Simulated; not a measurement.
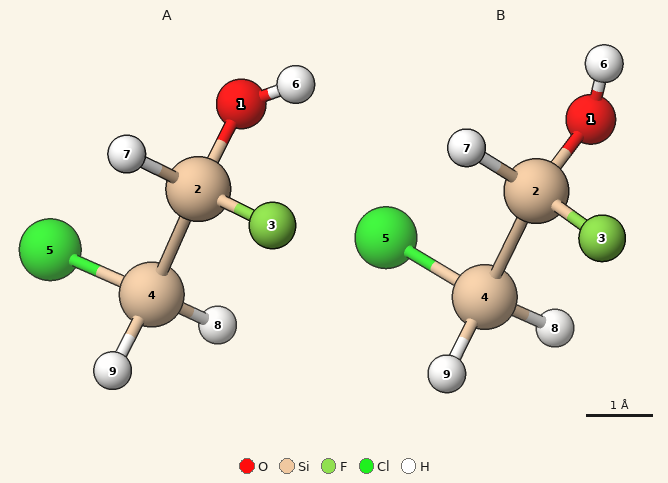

Two geometries of Si₂H₄OClF (coarse preliminary run), drawn at one scale. One is the start of a relaxation, the other its converged end. Style: ball-and-stick. Shown from a free direction.

Level of theory: RKS PBE-D4/def2-SVP. Set-up: force threshold 0.03 eV/Å; at most 200 steps.

Q: Which of the two is the end point?

A: Structure B is the relaxed one. The start comes from a force field. H6 moves most after the best rigid fit: 0.52 Å. Largest moves by element: H 0.52 Å, O 0.35 Å, F 0.26 Å, Cl 0.20 Å, Si 0.08 Å. Near-neighbour distances that change, for instance: Si4–H8 1.435 → 1.502 Å, Si2–Si4 2.280 → 2.347 Å, Si2–F3 1.595 → 1.645 Å, O1–Si2 1.659 → 1.669 Å. Bond angles that change, for instance: O1–Si2–Si4 112.9° → 105.7°, O1–Si2–H7 106.5° → 111.8°, Si2–Si4–Cl5 111.4° → 106.4°. Among other motions, groups turn about O1–Si2 by about 60°. After 11 accepted moves (12 points after the start) the energy has fallen by 6.14 kcal/mol. The largest force component goes from 1.6 to 0.022 eV/Å. The line search rejected the trial step at point 6 of the run, counted from 0. Cost: 8 s on 4 threads of Intel Xeon 6975P-C, with other jobs on the host.
